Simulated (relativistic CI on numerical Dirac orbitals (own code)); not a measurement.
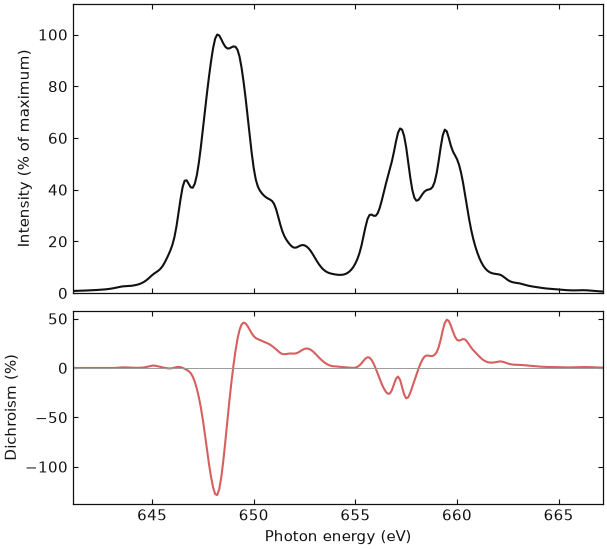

L₂,₃ X-ray absorption of Mn⁴⁺, [Ar] 3d³, in a field of Oh symmetry with 10Dq = 11,300 cm⁻¹. Multiplet model: relativistic Dirac–Coulomb–Breit theory, one configuration a step, Slater integrals scaled by 0.8, 300 K, Voigt broadening (Lorentzian 0.6 eV, Gaussian 0.3 eV full widths), computed with a radial Dirac CI code. Dichroism is for the ground state at zero temperature, magnetised by an exchange field of 10 meV on Sz.

> Describe the spectrum.

The main maxima lie at 646.7 eV (44), 648.2 eV (100), 649.0 eV (95), 652.4 eV (19), 657.2 eV (64) and 659.4 eV (63), heights in % of the largest; the centroid is at 652.8 eV. The lower edge holds 0.58 of the intensity (branching ratio, edges parted at 654 eV, split at the minimum of the curve and uncertain by about 0.02), and the core spin-orbit splitting of the orbitals is 10.8 eV. The ground state has S = 1.50. The circular dichroism (Δm = −1 less Δm = +1) is largest at 648.2 eV, −129 % of the isotropic maximum; its integrals over the lower and upper edge are −0.020 and 0.028 of the sum over the three polarisations. The magnetised ground state has ⟨Lz⟩ = 0.14 and ⟨Sz⟩ = −1.50.

Note: free-ion energies, so absolute edge positions are off by a few eV from solids.
